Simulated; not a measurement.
## 2H-MoSTe monolayer in a perpendicular field

What dipole does a perpendicular field induce in the 2H-MoSTe monolayer, and does the gap follow? A positive field points along +c.

Method: plane-wave DFT, PBE-D3(BJ), built-in PAW.

### Step 1. The structure

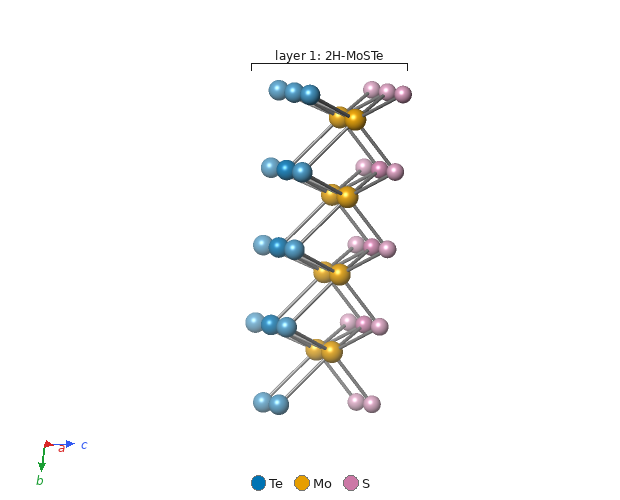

Start, viewed from the side, with the c axis across the page; tellurium blue, molybdenum orange, sulfur pink. 1×3×1 cells are drawn. Some periodic images of atoms are drawn too.

The cell holds 3 atoms: 1 Te, 1 Mo and 1 S. Its edges and angles: a = 3.365 Å, b = 3.365 Å, c = 37.999 Å, α = 90.0°, β = 90.0°, γ = 120.0°. Vacuum lies along c.

### Step 2. Relaxing the slab

The starting cell is a guess, so the in-plane lattice and the atoms are relaxed first, with the slab cut off from its images along the normal.

The input, input.yaml:

```yaml
crystal:
  lattice:
    - [3.365, 0.0, 0.0]
    - [-1.6825, 2.9141754837, 0.0]
    - [0.0, 0.0, 37.999351553]
  atoms:
    - { symbol: Te, position: [0.3333333333, 0.6666666667, 0.4539551149] }
    - { symbol: Mo, position: [0.0, 0.0, 0.5065045491] }
    - { symbol: S, position: [0.3333333333, 0.6666666667, 0.5460448851] }
  periodic: [true, true, false]
kpoints:
  mp_grid: { grid: [12, 12, 1] }
hamiltonian:
  xc: pbe
  dispersion: d3bj
scf:
  occupations: { method: fermi_dirac, width: 0.05 }
  convergence: { dr2_threshold: 1.0e-09 }
relax:
  f_tol: 0.004
  max_steps: 90
  cell: {}
output:
  write_potential: true
  write_density: true
  volumetric_format: npy
```

Launch:

```console
$ dft run input.yaml --threads 2 --pin off --max-ram 3072MiB --backend cpu --events-out ev --progress --plain --runs-dir out
```

Numbers of over 12 decimals in the logs are rounded to 6 here.

The log of the run:

```text
Warning: relax.cell: scf.convergence.dr2_threshold = 1e-9 eV is looser than the 1.64624868024e-10 eV advised for a relaxation that steers and ends on the stress (1e-10 eV for each atom of the cell: 3, times the square of relax.cell.stress_2d_tol = 0.05 N/m over 13.5 Å (the atoms' height at the walk's start and 5 Å past either face), 3.704e-2 GPa, over a crystal's default 0.05). What an SCF threshold leaves in a stress goes as its square root, and in the free energy as the threshold itself, and one threshold admits the most on a small cell: [figures from the program's tests cut] Set scf.convergence.dr2_threshold to 1.64624868024e-10 eV or tighter. [rest of the remark cut]
Engine: dft, aarch64-unknown-linux-gnu
Pseudopotentials: kind: paw
Pseudopotential: Te, paw, valence charge 16, recommended cutoff 420 eV (normal), Te.paw
Pseudopotential: Mo, paw, valence charge 14, recommended cutoff 420 eV (normal), Mo.paw
Pseudopotential: S, paw, valence charge 6, recommended cutoff 420 eV (normal), S.paw
Functional definition: PBE
  parameter kappa = 0.804
  parameter beta = 0.066725
  exchange = pbe_x(kappa = kappa, mu = beta*pi^2/3)
  correlation = pbe_c(beta = beta)
Crystal: 3 atoms, lattice volume = 372.629 Å³
Basis set: ecut = 420 eV, 7363 PW (Γ), exchange–correlation on 48×48×512 points (8 copies of the dense FFT grid, shifted against one another)
Bands: 22, of which v1, the nominal top of the filled ones, is band 18 counted from 1 (17 counted from 0)
Symmetry: 6 space group operations
Space group: P3m1 (ITA 156), of the structure as read, at distance tolerance 7.2e-5 Å
k-points: 19 of 144 (time reversal used)
Non-local potential: Te, projectors of the file, l = 0: 2, l = 1: 2, l = 2: 2, l = 3: 2
Non-local potential: Mo, projectors of the file, l = 0: 3, l = 1: 2, l = 2: 2, l = 3: 1
Non-local potential: S, projectors of the file, l = 0: 2, l = 1: 2, l = 2: 2
PAW form: soft (Blöchl's): semilocal exchange-correlation on the pseudo side does not see the compensation charge
PAW one-centre angular grid: Te, 590 points (default); XC on 64 Gauss nodes
PAW one-centre angular grid: Mo, 590 points (default); XC on 64 Gauss nodes
PAW one-centre angular grid: S, 110 points (default); XC on 64 Gauss nodes
Initial density: superposition of atomic densities (neutral atoms: chi_scale 0, normalization atom), corrected by the library's trained network
Initial wavefunctions: pseudopotential atomic-orbital guess
Functional: x = pbe(κ = 0.804, μ = 0.219515), c = pbe(β = 0.066725)
SCF iter   1: F=—  HF=-12840.552602 eV  |F-HF|=—  |Δ(HF+E_count)|=         —  Δρ=2.55e-3  dr2=4.64e-2  ethr=1.77e-3  ⟨swp⟩=15.7  Hψ=3587  notcnv=0
preconditioner: auto → Resta (q_TF=auto, 1.848 Å⁻¹)  ε∞=2.3  [insulator: Δε(μ)=0.968 eV  Ē_g=7.107 eV  σ=0.050 eV  W_gap=1.00  n_scr=22 (ndim 8)  ℏωp=8.2 eV  f_vac=0.799  D(μ)=0.00/eV (n_scr^D=0)  ε∞_Penn≈2.3  vacuum switching on, ρ_ref=3.7e-3 e/Å³]
SCF iter   2: F=—  HF=-12840.568457 eV  |F-HF|=—  |Δ(HF+E_count)|=   1.59e-2  Δρ=2.46e-3  dr2=2.08e-1  ethr=1.29e-4  ⟨swp⟩=4.6  Hψ=1107  notcnv=0
SCF iter   3: F=—  HF=-12840.554730 eV  |F-HF|=—  |Δ(HF+E_count)|=   1.37e-2  Δρ=1.05e-3  dr2=8.24e-3  ethr=1.29e-4  ⟨swp⟩=3.3  Hψ=660  notcnv=0
SCF iter   4: F=—  HF=-12840.555914 eV  |F-HF|=—  |Δ(HF+E_count)|=   1.18e-3  Δρ=2.74e-4  dr2=5.52e-4  ethr=2.29e-5  ⟨swp⟩=2.0  Hψ=553  notcnv=0
SCF iter   5: F=—  HF=-12840.556094 eV  |F-HF|=—  |Δ(HF+E_count)|=   1.80e-4  Δρ=6.84e-5  dr2=3.40e-5  ethr=1.53e-6  ⟨swp⟩=3.2  Hψ=811  notcnv=0
SCF iter   6: F=—  HF=-12840.556074 eV  |F-HF|=—  |Δ(HF+E_count)|=   1.95e-5  Δρ=4.69e-5  dr2=2.94e-5  ethr=9.44e-8  ⟨swp⟩=3.4  Hψ=806  notcnv=0
SCF iter   7: F=—  HF=-12840.556075 eV  |F-HF|=—  |Δ(HF+E_count)|=   8.85e-7  Δρ=1.25e-5  dr2=2.10e-6  ethr=8.17e-8  ⟨swp⟩=2.5  Hψ=583  notcnv=0
SCF iter   8: F=—  HF=-12840.556066 eV  |F-HF|=—  |Δ(HF+E_count)|=   8.91e-6  Δρ=4.28e-6  dr2=1.16e-7  ethr=5.83e-9  ⟨swp⟩=2.9  Hψ=689  notcnv=0
SCF iter   9: F=—  HF=-12840.556067 eV  |F-HF|=—  |Δ(HF+E_count)|=   2.15e-7  Δρ=1.19e-6  dr2=7.83e-9  ethr=3.21e-10  ⟨swp⟩=3.3  Hψ=947  notcnv=0
SCF iter  10: F=—  HF=-12840.556067 eV  |F-HF|=—  |Δ(HF+E_count)|=   8.59e-9  Δρ=4.24e-7  dr2=1.95e-9  ethr=2.18e-11  ⟨swp⟩=3.2  Hψ=894  notcnv=0
SCF iter  11: F=-12840.556067 eV  HF=-12840.556067 eV  |F-HF|=1.95e-10  |Δ(HF+E_count)|=  4.27e-10  Δρ=1.17e-7  dr2=7.87e-11  ethr=2.78e-12  ⟨swp⟩=12.7  Hψ=3308  notcnv=0
SCF 1 converged in 11 iterations: F = -12840.556067 eV  dr2 = 7.87e-11
  greatest PAW one-centre occupation: 0.998 electrons in one spin orbital (limit 2), on the Mo atom at site 1 (counted from 0), in its partial waves of l = 0
relax step   1: F+E_penalty+E_count = -12840.55606665 eV  Δ(F+E_penalty+E_count) = +0.000e0 eV  max|allowed force component| = 1.147e0 eV/Å  Δτ_max = 0.0000 Å  P = -3.345 N/m  Ω = 372.629 Å³  fix = [c, alpha, beta]  reactions: c +0.000 N/m  (11 SCF iters, accepted)
Crystal: 3 atoms, lattice volume = 367.144 Å³
Basis set: ecut = 420 eV, 7291 PW (Γ), exchange–correlation on 48×48×512 points (8 copies of the dense FFT grid, shifted against one another)
Initial density: handed on by an earlier stage of this run
Initial wavefunctions: those handed on with the density
iter 1 solved again at ethr=5.62e-4 eV; its pass at ethr=3.10e-3 eV (dr2=2.02e-1 eV) is discarded
SCF iter   1: F=—  HF=-12840.421668 eV  |F-HF|=—  |Δ(HF+E_count)|=         —  Δρ=5.74e-3  dr2=2.06e-1  ethr=5.62e-4  ⟨swp⟩=2.0  Hψ=3756  notcnv=0
preconditioner: auto → Resta (q_TF=auto, 1.853 Å⁻¹)  ε∞=2.2  [insulator: Δε(μ)=0.853 eV  Ē_g=7.613 eV  σ=0.050 eV  W_gap=1.00  n_scr=22 (ndim 8)  ℏωp=8.2 eV  f_vac=0.808  D(μ)=0.00/eV (n_scr^D=0)  ε∞_Penn≈2.2  vacuum switching on, ρ_ref=4.2e-3 e/Å³]
SCF iter   2: F=—  HF=-12840.424775 eV  |F-HF|=—  |Δ(HF+E_count)|=   3.11e-3  Δρ=4.70e-3  dr2=2.29e-1  ethr=5.62e-4  ⟨swp⟩=3.2  Hψ=723  notcnv=0
SCF iter   3: F=—  HF=-12840.392274 eV  |F-HF|=—  |Δ(HF+E_count)|=   3.25e-2  Δρ=1.95e-3  dr2=8.91e-3  ethr=5.62e-4  ⟨swp⟩=2.7  Hψ=666  notcnv=0
SCF iter   4: F=—  HF=-12840.396586 eV  |F-HF|=—  |Δ(HF+E_count)|=   4.31e-3  Δρ=1.24e-3  dr2=2.55e-2  ethr=2.48e-5  ⟨swp⟩=2.5  Hψ=949  notcnv=0
SCF iter   5: F=—  HF=-12840.394191 eV  |F-HF|=—  |Δ(HF+E_count)|=   2.40e-3  Δρ=5.44e-4  dr2=2.89e-3  ethr=2.48e-5  ⟨swp⟩=2.8  Hψ=651  notcnv=0
SCF iter   6: F=—  HF=-12840.393795 eV  |F-HF|=—  |Δ(HF+E_count)|=   3.97e-4  Δρ=1.73e-4  dr2=3.19e-4  ethr=8.04e-6  ⟨swp⟩=3.8  Hψ=824  notcnv=0
SCF iter   7: F=—  HF=-12840.393765 eV  |F-HF|=—  |Δ(HF+E_count)|=   3.00e-5  Δρ=5.65e-5  dr2=3.24e-5  ethr=8.86e-7  ⟨swp⟩=2.8  Hψ=700  notcnv=0
[...]
Crystal: 3 atoms, lattice volume = 365.479 Å³
Basis set: ecut = 420 eV, 7267 PW (Γ), exchange–correlation on 48×48×512 points (8 copies of the dense FFT grid, shifted against one another)
iter 1 solved again at ethr=3.35e-4 eV; its pass at ethr=3.10e-3 eV (dr2=1.21e-1 eV) is discarded
SCF iter   1: F=—  HF=-12840.652070 eV  |F-HF|=—  |Δ(HF+E_count)|=         —  Δρ=4.39e-3  dr2=1.21e-1  ethr=3.35e-4  ⟨swp⟩=2.1  Hψ=3559  notcnv=0
preconditioner: auto → Resta (q_TF=auto, 1.854 Å⁻¹)  ε∞=2.2  [insulator: Δε(μ)=1.216 eV  Ē_g=7.402 eV  σ=0.050 eV  W_gap=1.00  n_scr=22 (ndim 8)  ℏωp=8.2 eV  f_vac=0.799  D(μ)=0.00/eV (n_scr^D=0)  ε∞_Penn≈2.2  vacuum switching on, ρ_ref=4.0e-3 e/Å³]
SCF iter   2: F=—  HF=-12840.655639 eV  |F-HF|=—  |Δ(HF+E_count)|=   3.57e-3  Δρ=3.60e-3  dr2=1.74e-1  ethr=3.35e-4  ⟨swp⟩=3.7  Hψ=790  notcnv=0
SCF iter   3: F=—  HF=-12840.636054 eV  |F-HF|=—  |Δ(HF+E_count)|=   1.96e-2  Δρ=1.55e-3  dr2=8.78e-3  ethr=3.35e-4  ⟨swp⟩=3.1  Hψ=757  notcnv=0
SCF iter   4: F=—  HF=-12840.638482 eV  |F-HF|=—  |Δ(HF+E_count)|=   2.43e-3  Δρ=1.17e-3  dr2=3.01e-2  ethr=2.44e-5  ⟨swp⟩=3.3  Hψ=963  notcnv=0
SCF iter   5: F=—  HF=-12840.636085 eV  |F-HF|=—  |Δ(HF+E_count)|=   2.40e-3  Δρ=2.62e-4  dr2=2.59e-4  ethr=2.44e-5  ⟨swp⟩=2.6  Hψ=621  notcnv=0
SCF iter   6: F=—  HF=-12840.636046 eV  |F-HF|=—  |Δ(HF+E_count)|=   3.85e-5  Δρ=6.66e-5  dr2=2.80e-5  ethr=7.20e-7  ⟨swp⟩=4.5  Hψ=1011  notcnv=0
SCF iter   7: F=—  HF=-12840.636003 eV  |F-HF|=—  |Δ(HF+E_count)|=   4.29e-5  Δρ=1.72e-5  dr2=1.73e-6  ethr=7.76e-8  ⟨swp⟩=2.6  Hψ=653  notcnv=0
SCF iter   8: F=—  HF=-12840.635995 eV  |F-HF|=—  |Δ(HF+E_count)|=   8.55e-6  Δρ=4.16e-6  dr2=8.16e-8  ethr=4.81e-9  ⟨swp⟩=3.4  Hψ=908  notcnv=0
SCF iter   9: F=—  HF=-12840.635995 eV  |F-HF|=—  |Δ(HF+E_count)|=   5.40e-8  Δρ=1.70e-6  dr2=9.06e-9  ethr=2.27e-10  ⟨swp⟩=3.2  Hψ=905  notcnv=0
SCF iter  10: F=-12840.635995 eV  HF=-12840.635995 eV  |F-HF|=5.15e-10  |Δ(HF+E_count)|=   1.80e-9  Δρ=3.57e-7  dr2=6.15e-10  ethr=2.78e-12  ⟨swp⟩=12.2  Hψ=4187  notcnv=0
SCF 3 converged in 10 iterations: F = -12840.635995 eV  dr2 = 6.15e-10
relax step   3: F+E_penalty+E_count = -12840.63599497 eV  Δ(F+E_penalty+E_count) = -7.993e-2 eV  max|allowed force component| = 2.758e-1 eV/Å  Δτ_max = 0.0498 Å  P = -0.699 N/m  Ω = 365.479 Å³  energy of the carried Pulay correction = +1.947e-4 eV  fix = [c, alpha, beta]  reactions: c -0.000 N/m  (10 SCF iters, accepted)
[...]
relax step   4: F+E_penalty+E_count = -12840.63996617 eV  Δ(F+E_penalty+E_count) = -3.971e-3 eV  max|allowed force component| = 4.494e-2 eV/Å  Δτ_max = 0.0183 Å  P = +0.071 N/m  Ω = 364.349 Å³  energy of the carried Pulay correction = +2.258e-4 eV  fix = [c, alpha, beta]  reactions: c +0.000 N/m  (9 SCF iters, accepted)
[...]
relax step   5: F+E_penalty+E_count = -12840.64006582 eV  Δ(F+E_penalty+E_count) = -9.965e-5 eV  max|allowed force component| = 3.136e-3 eV/Å  Δτ_max = 0.0030 Å  P = +0.001 N/m  Ω = 364.280 Å³  energy of the carried Pulay correction = +2.277e-4 eV  fix = [c, alpha, beta]  reactions: c +0.000 N/m  (8 SCF iters, accepted)
Initial wavefunctions: pseudopotential atomic-orbital guess (no wavefunctions were taken with the density)
iter 1 solved again at ethr=1.54e-7 eV; its pass at ethr=3.10e-3 eV (dr2=5.55e-5 eV) is discarded
SCF iter   1: F=—  HF=-12840.639891 eV  |F-HF|=—  |Δ(HF+E_count)|=         —  Δρ=1.26e-5  dr2=8.16e-8  ethr=1.54e-7  ⟨swp⟩=6.6  Hψ=5693  notcnv=0
preconditioner: auto → Resta (q_TF=auto, 1.855 Å⁻¹)  ε∞=2.2  [insulator: Δε(μ)=1.190 eV  Ē_g=7.401 eV  σ=0.050 eV  W_gap=1.00  n_scr=22 (ndim 8)  ℏωp=8.3 eV  f_vac=0.801  D(μ)=0.00/eV (n_scr^D=0)  ε∞_Penn≈2.2  vacuum switching on, ρ_ref=4.0e-3 e/Å³]
SCF iter   2: F=—  HF=-12840.639829 eV  |F-HF|=—  |Δ(HF+E_count)|=   6.21e-5  Δρ=6.27e-6  dr2=2.17e-8  ethr=2.27e-10  ⟨swp⟩=4.6  Hψ=1253  notcnv=0
SCF iter   3: F=—  HF=-12840.639829 eV  |F-HF|=—  |Δ(HF+E_count)|=   3.65e-8  Δρ=1.76e-6  dr2=1.07e-7  ethr=6.02e-11  ⟨swp⟩=2.7  Hψ=821  notcnv=0  recentre
SCF iter   4: F=—  HF=-12840.639829 eV  |F-HF|=—  |Δ(HF+E_count)|=   7.55e-9  Δρ=1.05e-6  dr2=5.63e-9  ethr=6.02e-11  ⟨swp⟩=3.1  Hψ=659  notcnv=0
SCF iter   5: F=-12840.639829 eV  HF=-12840.639829 eV  |F-HF|=5.82e-10  |Δ(HF+E_count)|=  5.29e-10  Δρ=2.45e-7  dr2=1.74e-10  ethr=2.78e-12  ⟨swp⟩=14.9  Hψ=4128  notcnv=0
SCF 6 converged in 5 iterations: F = -12840.639829 eV  dr2 = 1.74e-10
relax step   6: F+E_penalty+E_count = -12840.63982882 eV  Δ(F+E_penalty+E_count) = +2.370e-4 eV  max|allowed force component| = 3.094e-3 eV/Å  Δτ_max = 0.0000 Å  P = +0.002 N/m  Ω = 364.280 Å³  fix = [c, alpha, beta]  reactions: c +0.000 N/m  stress off target by 1.79e-3 N/m on what of the cell is left free  SCF on the basis re-selected at this cell (its energy is not comparable with the rows above)  (5 SCF iters)
basis re-selected at this cell: Δ(F+E_penalty+E_count) = +2.370e-4 eV, ΔP = +0.001 N/m vs the last step (what re-selecting the basis moved, of the pressure what is left beyond the Pulay correction that the steps carried, after the strain that the cell walked since its last selection, with what the two solves' SCF thresholds leave and, on support functions, any second-order correction that the steps lacked; it is no m [...]
SCF converged after 5 iterations
Free energy (F): -12840.639829 eV
Harris-Foulkes:  -12840.639829 eV  (|F-HF|=5.82e-10)
Internal energy: -12840.639828 eV  (E = F + TS)
E sigma→0 (E₀):  -12840.639828 eV
Entropy (-TS):   -0.000001 eV (-0.000 meV/atom)
Fermi energy:    -4.596759 eV
--- Per-component energies (eV) ---
  E_band       = -973.806183
  E_kinetic    = 730.141124
  E_local      = -99076.209805  (includes V_loc(G=0)·N_el)
  E_nonlocal   = -138.603269
  E_hartree    = 49230.816585
  E_xc         = -405.592955
  E_vxc        = -421.564672  (∫ρ·V_xc dr)
  E_paw        = -8464.219557  (= ΣΔE_a)
  E_vpaw       = -529.201310  (= ΣTr[D̂ρ^β])
  E_aug_tail   = -0.000149  (compensation charges beyond the density's cutoff)
  E_ewald      = 45284.110806
  E_disp       = -1.082607  (pairwise vdW)
  E_smearing   = -0.000001  (= −TS)
  E_closure    = 0.000000  (closes the sum)
  Σ components = -12840.639829   (vs F -12840.639829, Δ=0.00e0)
--- Forces (eV/Å), atoms counted from 1 ---
  atom   1  Te     0.00000000    -0.00000000     0.00045536
  atom   2  Mo    -0.00000000     0.00000000     0.00263731
  atom   3  S      0.00000000    -0.00000000    -0.00309429
  max |Σ_I F_I| component: 1.62e-6 eV/Å
--- 2D stress c σ (N/m, compression-positive) ---
        0.001795       0.000000      -0.000000
        0.000000       0.001795      -0.000000
       -0.000000      -0.000000       0.000000
  P = ½ c Tr σ = 0.0018 N/m
--- Band table (eV; the first three rows and the last of 19) ---
  k-point 0: bands = [... 14 lower, -7.7568, -6.0870, -6.0870, -5.1646, -2.5565, -2.5565, -1.4269, -1.4269]
  k-point 1: bands = [... 14 lower, -7.5912, -6.2419, -6.1730, -5.1852, -2.6973, -2.5021, -2.0895, -1.5690]
  k-point 2: bands = [... 14 lower, -7.6798, -6.6337, -6.3013, -5.3854, -3.2168, -2.7028, -2.5863, -1.6875]
  k-point 18: bands = [... 14 lower, -8.5817, -8.3234, -7.2638, -5.4869, -3.9741, -3.0130, -2.2512, -0.8938]
  the weakly bound empty levels are not read free of the cell's end (no_gap_told)
--- Relaxed structure (5 steps of the walk, 4 accepted, 1 SCFs on fresh bases) ---
  F+E_penalty+E_count = -12840.63982882 eV   max|allowed force component| = 3.094e-3 eV/Å   (the final SCF, on the basis selected at the relaxed cell)
  cell:  # Å, volume = 364.2803 Å³
    - [3.327089, 0.0, 0]
    - [-1.663545, 2.881344, 0]
    - [0, 0, 37.999351553]
  atoms:
    - { symbol: Te, position: [0.333333, 0.666667, 0.455669] }
    - { symbol: Mo, position: [0, -3.700743415524894e-17, 0.505956] }
    - { symbol: S, position: [0.333333, 0.666667, 0.544879] }
```

It took 47 s on 2 threads of Arm Neoverse V2, shared host; peak memory 0.59 GiB; 92 s of CPU time.

Step by step:

| step | energy less that of the first step (eV) | largest force component (eV/Å) | volume (Å³) |
| --- | --- | --- | --- |
| 1 | 0.0000 | 1.1466 | 372.63 |
| 2 | 0.1623 | 2.9070 | 367.14 |
| 3 | -0.0799 | 0.2758 | 365.48 |
| 4 | -0.0839 | 0.0449 | 364.35 |
| 5 | -0.0840 | 0.0031 | 364.28 |
| 6* | -0.0838 | 0.0031 | 364.28 |

Relaxation steps marked * repeat the geometry before them on a plane-wave basis chosen anew for their cell, so energy and pressure can jump there. Relaxation step 2 was tried and not accepted.

Forces are held to the 6 operations that the run works with; a distortion that breaks them can't arise in this run.

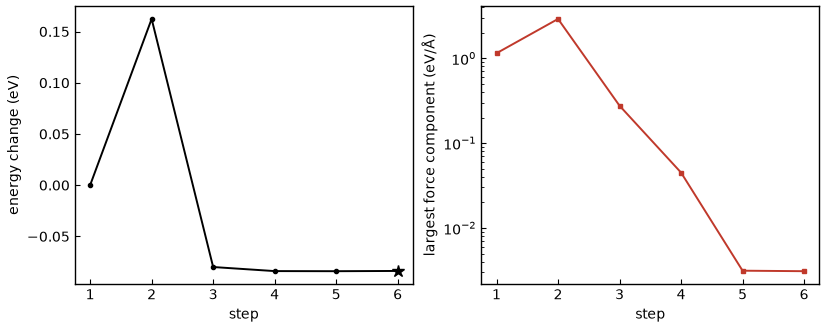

Energy and largest force along the relaxation. Stars mark steps on a basis chosen anew.

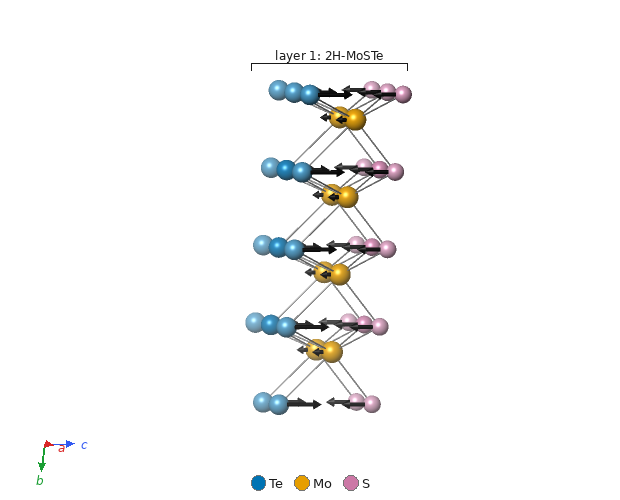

Displacements in the relaxation, exaggerated, measured against the changing cell; the longest in the cell stands for 0.07 Å. 1×3×1 cells are drawn. Some periodic images of atoms are drawn too.

| cell as run | before | after | change |
| --- | --- | --- | --- |
| a (Å) | 3.365 | 3.327 | -1.1 % |
| b (Å) | 3.365 | 3.327 | -1.1 % |

The atoms that moved most (Å, along periodic axes as changes of fractional coordinates times the final cell, across vacuum about the mean position):

| atom | dx | dy | dz | length |
| --- | --- | --- | --- | --- |
| Te1 | 0.000 | 0.000 | 0.065 | 0.065 |
| S3 | 0.000 | 0.000 | -0.044 | 0.044 |
| Mo2 | 0.000 | 0.000 | -0.021 | 0.021 |

The relaxed structure:

```xyz
3
Lattice="3.3271 0.0000 0.0000 -1.6635 2.8813 0.0000 0.0000 0.0000 37.9994" Properties=species:S:1:pos:R:3
Te    0.0000    1.9209   17.3151
Mo    0.0000    0.0000   19.2260
S     0.0000    1.9209   20.7051
```

The lattice constant a goes from 3.365 to 3.327 Å.

(Part 1 of 2 ends here.)

[Logs are printed without paths, hosts, clocks, repeated set-up lines and the standing remarks that a program may print on its own settings, such as how far it seeks lower states.]

[Hosts, paths, dates, database ids (printed as entryN), source tags and the programs' standing remarks are cut or masked in the printed files.]

[Maps of the electrostatic potential energy from the program leave out the sawtooth potential of an applied field or a dipole correction, so their vacuum need not be flat; planar profiles and work functions include it.]
